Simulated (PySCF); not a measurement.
## Electronic structure of C4H7NSi (SMILES N#CC[SiH]1CC1) in real space

The calculation's input:

```
{"job": {"kind": "nmr", "xc": "PBE0", "basis": "pcSseg-1"}, "charge": 0, "multiplicity": 1}
N      3.548130     0.463371     0.776415
C      2.598739    -0.105725     0.486095
C      1.401238    -0.782324     0.103475
Si     0.081470     0.482680    -0.463990
C     -1.662238    -0.192259    -0.676347
C     -1.465372     0.663502     0.591548
H      1.033649    -1.361423     0.951514
H      1.641367    -1.474994    -0.704852
H      0.582113     1.568079    -1.286107
H     -1.885671    -1.237074    -0.511681
H     -2.313943     0.232181    -1.425148
H     -1.998648     1.602450     0.607662
H     -1.565222     0.142023     1.533689
```

Run with:

```sh
OMP_NUM_THREADS=1 python probes_run.py task.json out
```

Geometry: GFN2-xTB.

Method: PBE0/pcSseg-1, SCF density, gas phase, non-relativistic (PySCF).

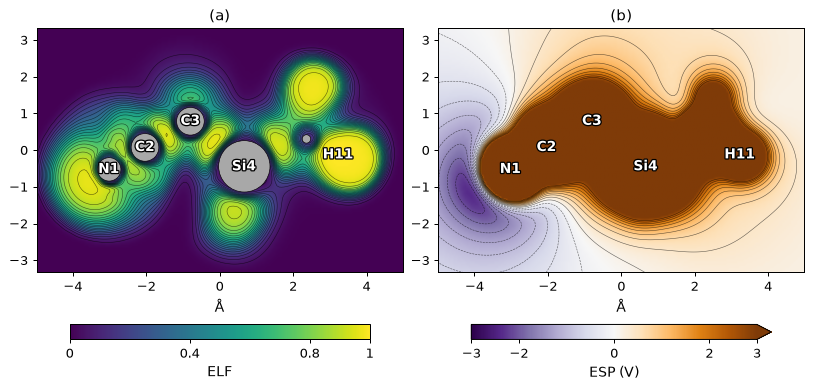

Figure 1. (a) electron localisation function; (b) molecular electrostatic potential on the plane of atoms C2, C3 and Si4. Grey discs cover the atomic cores in the ELF map.

**What do the fields say about this system?**

The plane passes through N, C, Si and H nuclei. C–N (1.14 Å): the ELF peaks at about 0.85 between the atoms (a multiple bond). C–C (1.43 Å): the ELF peaks at about 0.95 between the atoms, as expected for localised, covalent bonding. The ELF also peaks beside N1, away from the bonds: lone-pair regions. In this plane, outside the dense part of the molecule, the potential is most negative (−2.4 V) near N1.

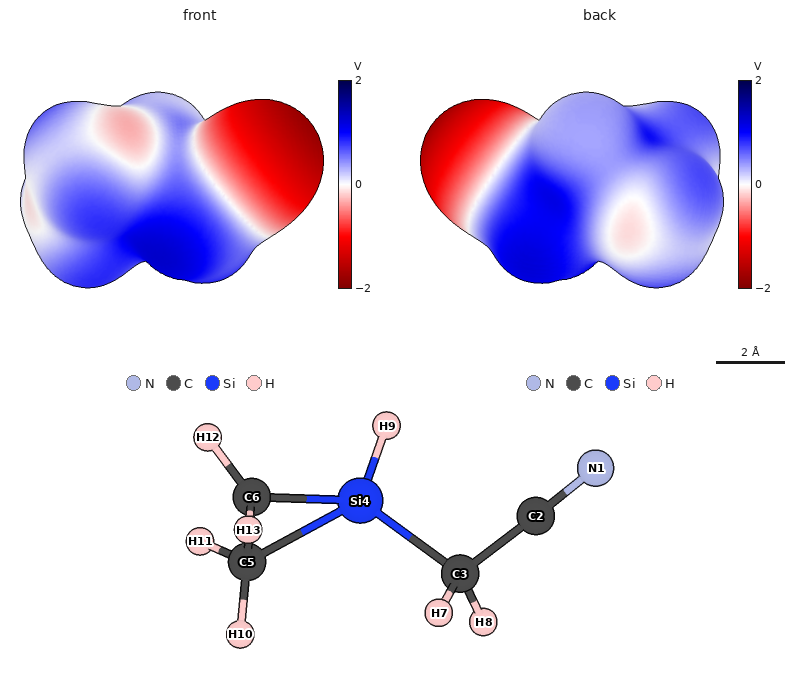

Figure 2. The electrostatic potential painted on the density surface at 0.001 e/bohr³, seen from the front and from behind; the colour scale runs from red (negative) to blue (positive). The bare structure is drawn below in the same view.

**Where is the surface potential most negative and most positive?**

The most negative region (about −1.7 V) lies over N1, the most positive (about +1.2 V) over H7 and H8. N1 is a likely acceptor of a hydrogen bond.

**How polar is the molecule by this calculation?**

Its dipole moment is 4.00 D.

Run time: the PBE0/pcSseg-1 NMR shielding run behind this (13 atoms in its input) took 34 s of wall time on one thread of Arm Neoverse N1, with a peak memory of 0.7 GiB. The host was shared with other jobs.
